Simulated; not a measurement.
# COS+ (doublet): geometry and frequencies at several levels

Aim: geometry and frequencies at several levels, for COS+ (doublet), with the cost of each level. Charge +1. Spin multiplicity 2.

Computed with an electronic-structure code (the levels named in each step, unless a step's input says otherwise).

### 1 Starting point

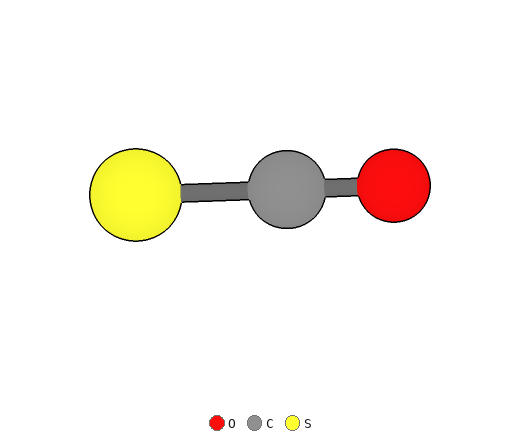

Start, viewed from a chosen angle; oxygen red, carbon grey, sulfur yellow.

Coordinates:

```xyz
3

O     0.0000    0.0000   -1.2880
C     0.0000    0.0000   -0.1568
S     0.0000    0.0000    1.4447
```

### 2 A rough first relaxation, PBE-D4/def2-SVP

Input file input.yaml:

```yaml
crystal:
  periodic: [false, false, false]
  atoms:
    - { symbol: O, position_ang: [0.0, 0.0, -1.28796] }
    - { symbol: C, position_ang: [0.0, 0.0, -0.15675] }
    - { symbol: S, position_ang: [0.0, 0.0, 1.44471] }
magnetization:
  spin_polarized: true
  initial_magnetization: 1
total_charge: 1
basis:
  gaussian: { orbitals: def2-SVP }
hamiltonian:
  xc: pbe
  dispersion: d4
relax:
  f_tol: 0.03
  max_steps: 200
```

Command:

```sh
$ dft run input.yaml --threads 2 --pin off --max-ram 5120MiB --backend cpu --events-out ev --progress --plain --runs-dir out
```

Log, shortened:

```text
Warning: RAYON_NUM_THREADS=2 ignored (pool sized by the plan → 2); use --threads N
[...]
Functional definition: PBE
[...]
506 factors; their error is unknown
[...]
mean field -13895.07294221 eV, -510.6345122073 hartree, gradient 2.4e-5 eV, S^2 0.754609; 1 other end points of the search recorded, 0 dependent functions left out
[...]
reference -13895.07295771 eV, -510.6345127769 hartree; 15, 14 occupied and 31, 32 virtual orbitals, 506 factors
relax step   1: F+E_penalty+E_count = -13895.11225838 eV  Δ(F+E_penalty+E_count) = +0.000e0 eV  max|allowed force component| = 2.426e0 eV/Å  Δτ_max = 0.0000 Å  (51 SCF iters, accepted)
[...]
relax step   4: F+E_penalty+E_count = -13895.15545782 eV  Δ(F+E_penalty+E_count) = -6.148e-4 eV  max|allowed force component| = 1.196e-1 eV/Å  Δτ_max = 0.0039 Å  (30 SCF iters, accepted)
[...]
relax step   5: F+E_penalty+E_count = -13895.15551687 eV  Δ(F+E_penalty+E_count) = -5.905e-5 eV  max|allowed force component| = 3.048e-3 eV/Å  Δτ_max = 0.0006 Å  (23 SCF iters, accepted)
506 factors; their error is unknown
[...]
mean field -13895.11642709 eV, -510.6361102474 hartree, gradient 5.8e-5 eV, S^2 0.754801; 2 other end points of the search recorded, 0 dependent functions left out
[...]
reference -13895.11644274 eV, -510.6361108225 hartree; 15, 14 occupied and 31, 32 virtual orbitals, 506 factors
Total energy: -13895.15553252 eV, -510.6375473455 hartree
Atom 0 at    -0.000000    -0.000000    -1.311462 Å, force     0.000000     0.000000     0.003048 eV/Å
Atom 1 at     0.000000     0.000000    -0.161711 Å, force    -0.000000    -0.000000    -0.002363 eV/Å
Atom 2 at    -0.000000    -0.000000     1.473173 Å, force     0.000000     0.000000    -0.000685 eV/Å
Dipole moment:    -0.000000    -0.000000     0.282332 e Å
```

It took 4.1 s on 2 threads of Arm Neoverse V2, shared host; peak memory 0.11 GiB.

Step by step:

| step | E - E(step 1) (eV) | largest force component (eV/Å) |
| --- | --- | --- |
| 1 | 0.0000 | 2.4263 |
| 2 | -0.0380 | 0.5866 |
| 3 | -0.0426 | 0.3035 |
| 4 | -0.0432 | 0.1196 |
| 5 | -0.0433 | 0.0030 |

Step 1 is the start.

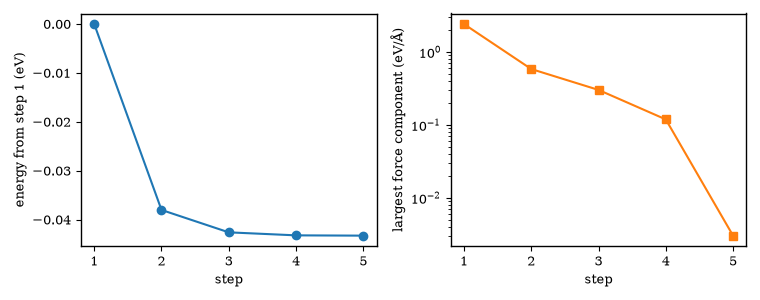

Energy and largest force along the relaxation.

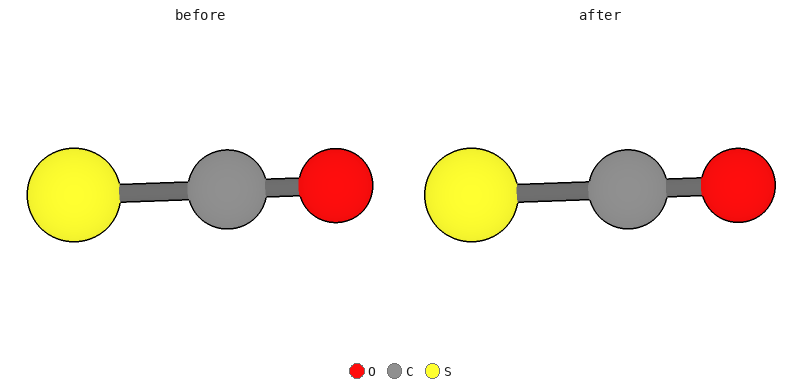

The structure before (left) and after (right) the relaxation, drawn at the same scale. The change is too small to see at this scale.

Before: Bond lengths: O1–C2 1.131 Å, C2–S3 1.601 Å. Angles: O1–C2–S3 180.0°.

After: Bond lengths: O1–C2 1.150 Å, C2–S3 1.635 Å. Angles: O1–C2–S3 180.0°.

### 3 Relaxation, HF/STO-3G

Input file input.yaml:

```yaml
crystal:
  periodic: [false, false, false]
  atoms:
    - { symbol: O, position_ang: [0.0, 0.0, -1.31146202] }
    - { symbol: C, position_ang: [0.0, 0.0, -0.16171077] }
    - { symbol: S, position_ang: [0.0, 0.0, 1.47317279] }
magnetization:
  spin_polarized: true
  initial_magnetization: 1
total_charge: 1
basis:
  gaussian: { orbitals: STO-3G }
hamiltonian:
  xc: hf
relax:
  f_tol: 0.002
  max_steps: 150
```

Command:

```sh
$ dft run input.yaml --threads 2 --pin off --max-ram 5120MiB --backend cpu --events-out ev --progress --plain --runs-dir out
```

Log, shortened:

```text
Warning: RAYON_NUM_THREADS=2 ignored (pool sized by the plan → 2); use --threads N
[...]
Functional definition: HF
[...]
256 factors; integrals over basis functions are off by at most 6.9e-6 eV
[...]
mean field -13718.92285829 eV, -504.1611160223 hartree, gradient 5.6e-5 eV, S^2 0.928061; 1 other end points of the search recorded, 0 dependent functions left out
[...]
reference -13718.92285829 eV, -504.1611160223 hartree; 15, 14 occupied and 4, 5 virtual orbitals, 256 factors
relax step   1: F+E_penalty+E_count = -13718.92285829 eV  Δ(F+E_penalty+E_count) = +0.000e0 eV  max|allowed force component| = 3.872e0 eV/Å  Δτ_max = 0.0000 Å  (72 SCF iters, accepted)
[...]
relax step   5: F+E_penalty+E_count = -13719.00710720 eV  Δ(F+E_penalty+E_count) = -7.633e-5 eV  max|allowed force component| = 2.315e-3 eV/Å  Δτ_max = 0.0012 Å  (39 SCF iters, accepted)
[...]
relax step   6: F+E_penalty+E_count = -13719.00710725 eV  Δ(F+E_penalty+E_count) = -4.871e-8 eV  max|allowed force component| = 3.439e-5 eV/Å  Δτ_max = 0.0000 Å  (39 SCF iters, accepted)
256 factors; integrals over basis functions are off by at most 7.1e-6 eV
[...]
mean field -13719.00710725 eV, -504.1642121145 hartree, gradient 1.3e-5 eV, S^2 1.030745; 2 other end points of the search recorded, 0 dependent functions left out
[...]
reference -13719.00710725 eV, -504.1642121145 hartree; 15, 14 occupied and 4, 5 virtual orbitals, 256 factors
Total energy: -13719.00710725 eV, -504.1642121145 hartree
Atom 0 at     0.000000     0.000000    -1.343969 Å, force     0.000000    -0.000000    -0.000014 eV/Å
Atom 1 at    -0.000000     0.000000    -0.150996 Å, force    -0.000000     0.000000     0.000034 eV/Å
Atom 2 at     0.000000    -0.000000     1.494965 Å, force    -0.000000     0.000000    -0.000020 eV/Å
Dipole moment:     0.000000    -0.000000     0.090877 e Å
```

It took 1.2 s on 2 threads of Arm Neoverse V2, shared host; peak memory 0.082 GiB.

The steps of the relaxation:

| step | E - E(step 1) (eV) | largest force component (eV/Å) |
| --- | --- | --- |
| 1 | 0.0000 | 3.8718 |
| 2 | -0.0809 | 0.6829 |
| 3 | -0.0839 | 0.1888 |
| 4 | -0.0842 | 0.0919 |
| 5 | -0.0842 | 0.0023 |
| 6 | -0.0842 | 0.0000 |

Step 1 is the start.

Before: Bond lengths: O1–C2 1.150 Å, C2–S3 1.635 Å. Angles: O1–C2–S3 180.0°.

After: Bond lengths: O1–C2 1.193 Å, C2–S3 1.646 Å. Angles: O1–C2–S3 180.0°.

### 4 Frequencies, HF/STO-3G

Input file input.yaml:

```yaml
crystal:
  periodic: [false, false, false]
  atoms:
    - { symbol: O, position_ang: [0.0, 0.0, -1.34396898] }
    - { symbol: C, position_ang: [0.0, 0.0, -0.15099614] }
    - { symbol: S, position_ang: [0.0, 0.0, 1.49496512] }
magnetization:
  spin_polarized: true
  initial_magnetization: 1
total_charge: 1
basis:
  gaussian: { orbitals: STO-3G }
hamiltonian:
  xc: hf
phonons: {}
```

Command:

```sh
$ dft run input.yaml --threads 2 --pin off --max-ram 5120MiB --backend cpu --events-out ev --progress --plain --runs-dir out
```

Log, shortened:

```text
Warning: RAYON_NUM_THREADS=2 ignored (pool sized by the plan → 2); use --threads N
[...]
[... 1 set-up line as earlier in the session ...]
[...]
256 factors; integrals over basis functions are off by at most 7.1e-6 eV
[...]
mean field -13719.00710724 eV, -504.1642121142 hartree, gradient 1.7e-5 eV, S^2 1.030744; 1 other end points of the search recorded, 0 dependent functions left out
[...]
reference -13719.00710724 eV, -504.1642121142 hartree; 15, 14 occupied and 4, 5 virtual orbitals, 256 factors
[...]
256 factors; integrals over basis functions are off by at most 7.1e-6 eV
mean field -13719.00710295 eV, -504.1642119563 hartree, gradient 3.8e-6 eV, S^2 1.030752; 0 other end points of the search recorded, 0 dependent functions left out
[...]
reference -13719.00710295 eV, -504.1642119563 hartree; 15, 14 occupied and 4, 5 virtual orbitals, 256 factors
[...]
256 factors; integrals over basis functions are off by at most 7.1e-6 eV
[...]
mean field -13719.00702777 eV, -504.1642091935 hartree, gradient 3.7e-6 eV, S^2 1.030791; 0 other end points of the search recorded, 0 dependent functions left out
[...]
reference -13719.00702777 eV, -504.1642091935 hartree; 15, 14 occupied and 4, 5 virtual orbitals, 256 factors
[...]
256 factors; integrals over basis functions are off by at most 7.1e-6 eV
mean field -13719.00702693 eV, -504.1642091628 hartree, gradient 3.9e-6 eV, S^2 1.030689; 0 other end points of the search recorded, 0 dependent functions left out
[...]
reference -13719.00702693 eV, -504.1642091628 hartree; 15, 14 occupied and 4, 5 virtual orbitals, 256 factors
Total energy: -13719.00710724 eV, -504.1642121142 hartree
Atom 0 at     0.000000     0.000000    -1.343969 Å, force     0.000000     0.000000    -0.000010 eV/Å
Atom 1 at     0.000000     0.000000    -0.150996 Å, force    -0.000000     0.000000     0.000033 eV/Å
Atom 2 at     0.000000     0.000000     1.494965 Å, force     0.000000    -0.000000    -0.000023 eV/Å
Dipole moment:     0.000000     0.000000     0.090877 e Å
Vibrations: 349.45 422.35 678.30 1493.47 cm⁻¹, zero-point energy 0.182478 eV
```

It took 1.6 s on 2 threads of Arm Neoverse V2, shared host; peak memory 0.066 GiB.

Harmonic frequencies (cm⁻¹; negative: imaginary): 349, 422, 678, 1493.

### 5 Relaxation, HF/6-31G*

Input file input.yaml:

```yaml
crystal:
  periodic: [false, false, false]
  atoms:
    - { symbol: O, position_ang: [0.0, 0.0, -1.31146202] }
    - { symbol: C, position_ang: [0.0, 0.0, -0.16171077] }
    - { symbol: S, position_ang: [0.0, 0.0, 1.47317279] }
magnetization:
  spin_polarized: true
  initial_magnetization: 1
total_charge: 1
basis:
  gaussian: { orbitals: "6-31G*" }
hamiltonian:
  xc: hf
relax:
  f_tol: 0.002
  max_steps: 150
```

Command:

```sh
$ dft run input.yaml --threads 2 --pin off --max-ram 5120MiB --backend cpu --events-out ev --progress --plain --runs-dir out
```

Log, shortened:

```text
Warning: RAYON_NUM_THREADS=2 ignored (pool sized by the plan → 2); use --threads N
[...]
[... 1 set-up line as earlier in the session ...]
[...]
466 factors; integrals over basis functions are off by at most 3.2e-4 eV
[...]
mean field -13874.82887234 eV, -509.8905563618 hartree, gradient 2.4e-5 eV, S^2 0.856583; 2 other end points of the search recorded, 0 dependent functions left out
[...]
reference -13874.82887234 eV, -509.8905563618 hartree; 15, 14 occupied and 34, 35 virtual orbitals, 466 factors
relax step   1: F+E_penalty+E_count = -13874.82887234 eV  Δ(F+E_penalty+E_count) = +0.000e0 eV  max|allowed force component| = 4.789e0 eV/Å  Δτ_max = 0.0000 Å  (118 SCF iters, accepted)
[...]
relax step   5: F+E_penalty+E_count = -13874.95259480 eV  Δ(F+E_penalty+E_count) = -7.609e-6 eV  max|allowed force component| = 3.008e-3 eV/Å  Δτ_max = 0.0005 Å  (29 SCF iters, accepted)
[...]
relax step   6: F+E_penalty+E_count = -13874.95259483 eV  Δ(F+E_penalty+E_count) = -3.031e-8 eV  max|allowed force component| = 7.108e-5 eV/Å  Δτ_max = 0.0000 Å  (25 SCF iters, accepted)
466 factors; integrals over basis functions are off by at most 2.3e-4 eV
[...]
mean field -13874.95259483 eV, -509.8951030794 hartree, gradient 1.6e-5 eV, S^2 0.786594; 2 other end points of the search recorded, 0 dependent functions left out
[...]
reference -13874.95259483 eV, -509.8951030794 hartree; 15, 14 occupied and 34, 35 virtual orbitals, 466 factors
Total energy: -13874.95259483 eV, -509.8951030794 hartree
Atom 0 at     0.000000    -0.000000    -1.293139 Å, force    -0.000000    -0.000000     0.000059 eV/Å
Atom 1 at    -0.000000     0.000000    -0.189445 Å, force     0.000000     0.000000    -0.000071 eV/Å
Atom 2 at     0.000000    -0.000000     1.482585 Å, force    -0.000000    -0.000000     0.000012 eV/Å
Dipole moment:    -0.000000    -0.000000     0.246220 e Å
```

It took 2.8 s on 2 threads of Arm Neoverse V2, shared host; peak memory 0.092 GiB.

Step by step:

| step | energy from step 1 (eV) | largest force component (eV/Å) |
| --- | --- | --- |
| 1 | 0.0000 | 4.7886 |
| 2 | -0.1085 | 1.3286 |
| 3 | -0.1189 | 0.4957 |
| 4 | -0.1237 | 0.0231 |
| 5 | -0.1237 | 0.0030 |
| 6 | -0.1237 | 0.0001 |

Step 1 is the start.

Before: Bond lengths: O1–C2 1.150 Å, C2–S3 1.635 Å. Angles: O1–C2–S3 180.0°.

After: Bond lengths: O1–C2 1.104 Å, C2–S3 1.672 Å. Angles: O1–C2–S3 180.0°.

### 6 Frequencies, HF/6-31G*

Input file input.yaml:

```yaml
crystal:
  periodic: [false, false, false]
  atoms:
    - { symbol: O, position_ang: [0.0, 0.0, -1.29313904] }
    - { symbol: C, position_ang: [0.0, 0.0, -0.18944549] }
    - { symbol: S, position_ang: [0.0, 0.0, 1.48258452] }
magnetization:
  spin_polarized: true
  initial_magnetization: 1
total_charge: 1
basis:
  gaussian: { orbitals: "6-31G*" }
hamiltonian:
  xc: hf
phonons: {}
```

Command:

```sh
$ dft run input.yaml --threads 2 --pin off --max-ram 5120MiB --backend cpu --events-out ev --progress --plain --runs-dir out
```

Log, shortened:

```text
Warning: RAYON_NUM_THREADS=2 ignored (pool sized by the plan → 2); use --threads N
[...]
[... 1 set-up line as earlier in the session ...]
[...]
467 factors; integrals over basis functions are off by at most 2.2e-4 eV
[...]
mean field -13874.95259664 eV, -509.8951031460 hartree, gradient 2.2e-5 eV, S^2 0.786594; 1 other end points of the search recorded, 0 dependent functions left out
[...]
reference -13874.95259664 eV, -509.8951031460 hartree; 15, 14 occupied and 34, 35 virtual orbitals, 467 factors
[...]
467 factors; integrals over basis functions are off by at most 2.2e-4 eV
[...]
mean field -13874.95258982 eV, -509.8951028953 hartree, gradient 2.0e-6 eV, S^2 0.786596; 0 other end points of the search recorded, 0 dependent functions left out
[...]
reference -13874.95258982 eV, -509.8951028953 hartree; 15, 14 occupied and 34, 35 virtual orbitals, 467 factors
[...]
467 factors; integrals over basis functions are off by at most 2.2e-4 eV
[...]
reference -13874.95252355 eV, -509.8951004599 hartree; 15, 14 occupied and 34, 35 virtual orbitals, 467 factors
[...]
467 factors; integrals over basis functions are off by at most 2.2e-4 eV
[...]
mean field -13874.95252273 eV, -509.8951004297 hartree, gradient 3.0e-6 eV, S^2 0.787109; 0 other end points of the search recorded, 0 dependent functions left out
[...]
reference -13874.95252273 eV, -509.8951004297 hartree; 15, 14 occupied and 34, 35 virtual orbitals, 467 factors
Total energy: -13874.95259664 eV, -509.8951031460 hartree
Atom 0 at     0.000000     0.000000    -1.293139 Å, force    -0.000000     0.000000     0.000055 eV/Å
Atom 1 at     0.000000     0.000000    -0.189445 Å, force     0.000000    -0.000000    -0.000066 eV/Å
Atom 2 at     0.000000     0.000000     1.482585 Å, force     0.000000    -0.000000     0.000011 eV/Å
Dipole moment:    -0.000000     0.000000     0.246220 e Å
Vibrations: 425.91 467.65 653.63 2360.66 cm⁻¹, zero-point energy 0.242256 eV
```

It took 4.5 s on 2 threads of Arm Neoverse V2, shared host; peak memory 0.088 GiB.

Harmonic frequencies (cm⁻¹; negative: imaginary): 426, 468, 654, 2361.

### 7 Relaxation, LDA/def2-SVP

Input file input.yaml:

```yaml
crystal:
  periodic: [false, false, false]
  atoms:
    - { symbol: O, position_ang: [0.0, 0.0, -1.31146202] }
    - { symbol: C, position_ang: [0.0, 0.0, -0.16171077] }
    - { symbol: S, position_ang: [0.0, 0.0, 1.47317279] }
magnetization:
  spin_polarized: true
  initial_magnetization: 1
total_charge: 1
basis:
  gaussian: { orbitals: def2-SVP }
hamiltonian:
  xc: lda
relax:
  f_tol: 0.002
  max_steps: 150
```

Command:

```sh
$ dft run input.yaml --threads 2 --pin off --max-ram 5120MiB --backend cpu --events-out ev --progress --plain --runs-dir out
```

Log, shortened:

```text
Warning: RAYON_NUM_THREADS=2 ignored (pool sized by the plan → 2); use --threads N
[...]
Functional definition: SPW92
[...]
506 factors; their error is unknown
[...]
mean field -13841.50907622 eV, -508.6660764394 hartree, gradient 5.1e-5 eV, S^2 0.752588; 2 other end points of the search recorded, 0 dependent functions left out
[...]
reference -13841.50909072 eV, -508.6660769722 hartree; 15, 14 occupied and 31, 32 virtual orbitals, 506 factors
relax step   1: F+E_penalty+E_count = -13841.50907622 eV  Δ(F+E_penalty+E_count) = +0.000e0 eV  max|allowed force component| = 7.027e-1 eV/Å  Δτ_max = 0.0000 Å  (110 SCF iters, accepted)
[...]
relax step   4: F+E_penalty+E_count = -13841.51576281 eV  Δ(F+E_penalty+E_count) = -6.725e-5 eV  max|allowed force component| = 5.779e-3 eV/Å  Δτ_max = 0.0009 Å  (23 SCF iters, accepted)
[...]
relax step   5: F+E_penalty+E_count = -13841.51576295 eV  Δ(F+E_penalty+E_count) = -1.385e-7 eV  max|allowed force component| = 1.892e-3 eV/Å  Δτ_max = 0.0000 Å  (22 SCF iters, accepted)
506 factors; their error is unknown
[...]
mean field -13841.51576295 eV, -508.6663221719 hartree, gradient 6.5e-6 eV, S^2 0.752564; 3 other end points of the search recorded, 0 dependent functions left out
[...]
reference -13841.51577739 eV, -508.6663227028 hartree; 15, 14 occupied and 31, 32 virtual orbitals, 506 factors
Total energy: -13841.51577739 eV, -508.6663227028 hartree
Atom 0 at     0.000000     0.000000    -1.302515 Å, force     0.000000     0.000000     0.001892 eV/Å
Atom 1 at    -0.000000    -0.000000    -0.157870 Å, force    -0.000000    -0.000000    -0.001774 eV/Å
Atom 2 at     0.000000     0.000000     1.460384 Å, force     0.000000     0.000000    -0.000118 eV/Å
Dipole moment:    -0.000000     0.000000     0.296392 e Å
```

Run time: 2.9 s. Hardware: 2 threads of Arm Neoverse V2, shared host; peak memory 0.1 GiB.

Relaxation path:

```
step  energy from step 1 (eV)  largest force component (eV/Å)
   1                   0.0000                          0.7027
   2                  -0.0053                          0.3048
   3                  -0.0066                          0.1194
   4                  -0.0067                          0.0058
   5                  -0.0067                          0.0019
```

Step 1 is the start.

Before: Bond lengths: O1–C2 1.150 Å, C2–S3 1.635 Å. Angles: O1–C2–S3 180.0°.

After: Bond lengths: O1–C2 1.145 Å, C2–S3 1.618 Å. Angles: O1–C2–S3 180.0°.

### 8 Frequencies, LDA/def2-SVP

Input file input.yaml:

```yaml
crystal:
  periodic: [false, false, false]
  atoms:
    - { symbol: O, position_ang: [0.0, 0.0, -1.30251472] }
    - { symbol: C, position_ang: [0.0, 0.0, -0.15786962] }
    - { symbol: S, position_ang: [0.0, 0.0, 1.46038434] }
magnetization:
  spin_polarized: true
  initial_magnetization: 1
total_charge: 1
basis:
  gaussian: { orbitals: def2-SVP }
hamiltonian:
  xc: lda
phonons: {}
```

Command:

```sh
$ dft run input.yaml --threads 2 --pin off --max-ram 5120MiB --backend cpu --events-out ev --progress --plain --runs-dir out
```

Log, shortened:

```text
Warning: RAYON_NUM_THREADS=2 ignored (pool sized by the plan → 2); use --threads N
[...]
[... 1 set-up line as earlier in the session ...]
[...]
506 factors; their error is unknown
[...]
mean field -13841.51576295 eV, -508.6663221719 hartree, gradient 6.4e-5 eV, S^2 0.752564; 2 other end points of the search recorded, 0 dependent functions left out
[...]
reference -13841.51577739 eV, -508.6663227028 hartree; 15, 14 occupied and 31, 32 virtual orbitals, 506 factors
[...]
506 factors; their error is unknown
mean field -13841.51575737 eV, -508.6663219671 hartree, gradient 2.1e-6 eV, S^2 0.752564; 0 other end points of the search recorded, 0 dependent functions left out
[...]
reference -13841.51577182 eV, -508.6663224980 hartree; 15, 14 occupied and 31, 32 virtual orbitals, 506 factors
[...]
506 factors; their error is unknown
[...]
506 factors; their error is unknown
mean field -13841.51565772 eV, -508.6663183049 hartree, gradient 1.7e-6 eV, S^2 0.752557; 0 other end points of the search recorded, 0 dependent functions left out
[...]
reference -13841.51567217 eV, -508.6663188360 hartree; 15, 14 occupied and 31, 32 virtual orbitals, 506 factors
[...]
506 factors; their error is unknown
mean field -13841.51565747 eV, -508.6663182958 hartree, gradient 1.7e-6 eV, S^2 0.752572; 0 other end points of the search recorded, 0 dependent functions left out
[...]
reference -13841.51567191 eV, -508.6663188265 hartree; 15, 14 occupied and 31, 32 virtual orbitals, 506 factors
Total energy: -13841.51577739 eV, -508.6663227028 hartree
Atom 0 at     0.000000     0.000000    -1.302515 Å, force     0.000000     0.000000     0.001900 eV/Å
Atom 1 at     0.000000     0.000000    -0.157870 Å, force    -0.000000    -0.000000    -0.001783 eV/Å
Atom 2 at     0.000000     0.000000     1.460384 Å, force     0.000000     0.000000    -0.000117 eV/Å
Dipole moment:    -0.000000     0.000000     0.296393 e Å
Vibrations: 394.33 450.67 769.86 2106.83 cm⁻¹, zero-point energy 0.230715 eV
```

Wall time 4.8 s (2 threads of Arm Neoverse V2, shared host); peak memory 0.092 GiB.

Harmonic frequencies (cm⁻¹; negative: imaginary): 394, 451, 770, 2107.

(Part 1 of 2 ends here.)
